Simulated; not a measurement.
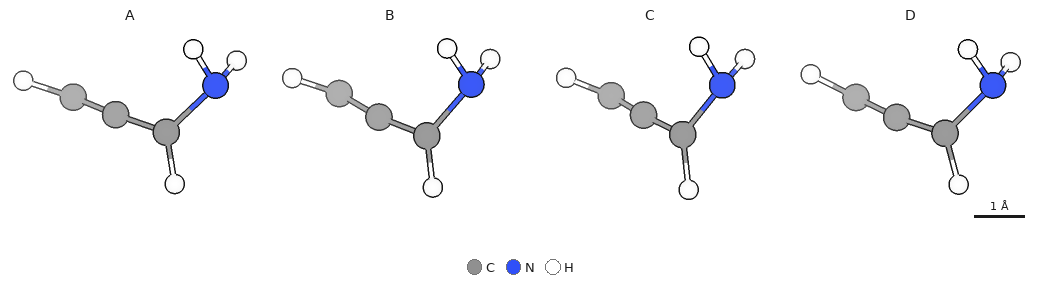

4 geometries from one relaxation of C3H4N (charge −1), in shuffled order. Style: ball-and-stick. Shown at a tilt.



These are results of an electronic-structure code, RKS PBE-D4/def2-SVPD, not measurements. (force threshold 0.03 eV/Å; at most 250 steps)

Put them in the order of the run, from the start to the converged end.

Answer. C, B, D, A. They are steps 0, 2, 3, 11, at +5.268 eV, +0.139 eV, +0.083 eV relative to the last. The energy falls by 5.268 eV in 10 accepted moves (11 points after the start). Largest force component: 17 eV/Å at the start, 0.017 eV/Å at the end. The line search rejected the trial step at point 5 of the run, counted from 0. An H atom moves most after the best rigid fit: 0.56 Å. Largest moves by element: H 0.56 Å, C 0.41 Å, N 0.31 Å. Among the contacts that change: C–N 2.026 → 2.489 Å, C–C 1.134 → 1.360 Å, C–C 1.102 → 1.299 Å, C–N 1.340 → 1.466 Å. Bond angles that change, for instance: C–C–N 109.7° → 123.5°, N–C–H 126.0° → 114.7°, C–C–H 109.5° → 119.2°.

The run behind this (8 atoms in its input) took 16 s of wall time on 2 threads of Arm Neoverse V2. Launch command: `dft run in.yaml --threads 2 --pin off --events-out ev --progress --plain --max-ram 4352MiB`. The host was shared, and the program was a development build.
